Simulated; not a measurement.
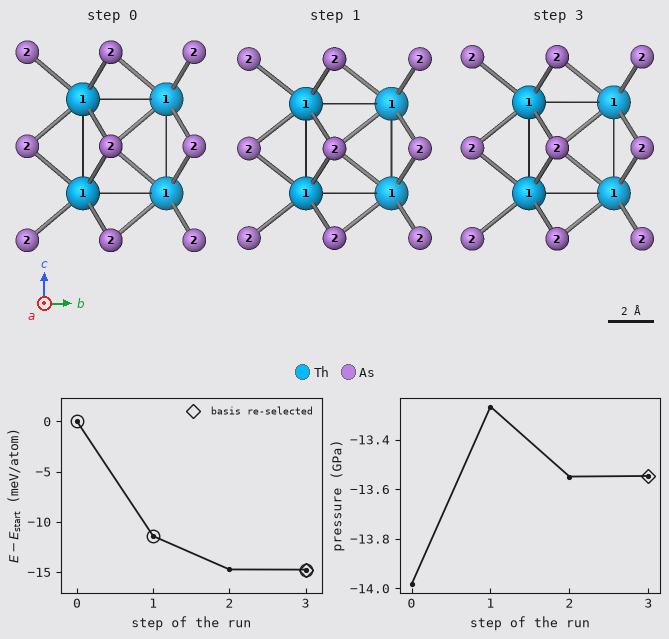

Frames of a relaxation of solid ThAs (built on the WC type) (coarse preliminary run), marked on the history of the run. Style: ball-and-stick. Shown: the cell of the calculation, along the a axis.

Theory: DFT PBEsol, scalar-relativistic, plane waves, PAW. Set-up: plane-wave cutoff 420 eV; k-point mesh 6 × 6 × 4; occupations gaussian; smearing width 0.05 eV; no spin polarisation; cell relaxed at fixed volume; force threshold 0.04 eV/Å; at most 40 steps.

What happens along the run?

No atom moves by more than 0.005 Å relative to the cell. The drawn cell changes at constant volume: a = b 4.295 → 4.367 Å (+1.7 %), c 4.191 → 4.054 Å (−3.3 %). Some distances before and after: Th1–As2 3.246 → 3.235 Å. Among the angles between lasting bonds that change: Th1–As2–Th1 80.4° → 77.6°, As2–Th1–As2 80.4° → 77.6°, As2–Th1–As2 82.8° → 84.9°. The space group stays P-6m2 (No. 187). After 2 accepted moves (3 points after the start) the energy has fallen by 14.7 meV per atom. All forces vanish by symmetry, so only the cell relaxes. The pressure goes from −13.98 to −13.55 GPa. At 1 point the geometry stayed and the basis and grid were re-selected for the new cell (energy shift of less than 0.05 meV per atom at most each time). From step 0 to 1: energy −11.4 meV per atom. From step 1 to 3: energy −3.3 meV per atom.

```csv
step,"E − E(0), meV/atom","pressure, GPa",note
0,0.00,-13.98,
1,-11.41,-13.27,
2,-14.73,-13.55,
3,-14.75,-13.55,"same geometry, new basis"
```

Limits of the set-up: the k-point mesh is coarse for a cell with partly filled bands.

A run of the PBEsol fixed-volume relaxation behind this (2 atoms in its input) took 4.1 s of wall time on 4 threads of Arm Neoverse V1. Command: `dft run input.yaml --threads 4 --pin off --max-ram 4096MiB --backend cpu --events-out ev --progress --plain --runs-dir out`. The host was shared, so the time is rough. The program was a development build.
